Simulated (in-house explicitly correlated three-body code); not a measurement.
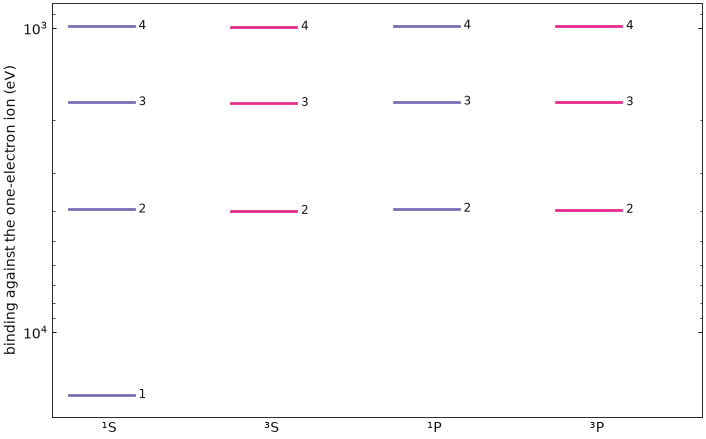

Two electrons around a point charge Z = 35 (Br³³⁺). Computed variationally in 260 exponentially correlated functions with an in-house code, non-relativistic, converged to about 10⁻⁸ of the energy. The plot shows the bound S and P states that converged, by term and principal number n, on a logarithmic scale of binding.

### How do singlets and triplets lie?

The ground state is bound by 16.08 keV. The n = 2 states drawn run, from the deepest, 2 ³S (3989 eV), 2 ³P (3954 eV), 2 ¹S (3949 eV), 2 ¹P (3923 eV). Exchange puts 2 ³S below 2 ¹S by 40.0 eV and 2 ³P below 2 ¹P by 30.3 eV. Quantum defects n − (Z − 1)/√(2 E(binding)): 2 ³S 0.014, 2 ³P 0.005, 2 ¹S 0.004, 2 ¹P −0.002.

Timing: the run behind this took 30 s on one thread of Intel Xeon Platinum 8488C (Sapphire Rapids). The host was shared with other jobs.
